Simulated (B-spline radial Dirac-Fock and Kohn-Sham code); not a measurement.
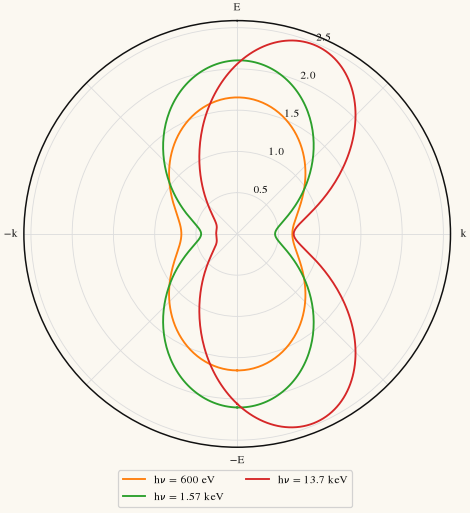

Angular distribution of photoelectrons from N5 (4d5/2) in the plane of the polarisation E (up) and the photon direction k (right), relative to an isotropic one. The figure is for neutral francium. Method: a Dirac–Hartree–Slater potential; 1 + βP₂(cos θ) + (δ + γ cos²θ) sin θ cos φ with E1 and E1–E2 terms (computed with a B-spline radial atomic code).

Question: What are β, γ and δ at 13.7 keV?

Answer: β = 1.060, γ = 1.731, δ = 0.215.

Question: Is the pattern at 13.7 keV symmetric between forward and backward?

Answer: No: 45° forward of E it is 4.1 times the value 45° backward, from the non-dipole terms.
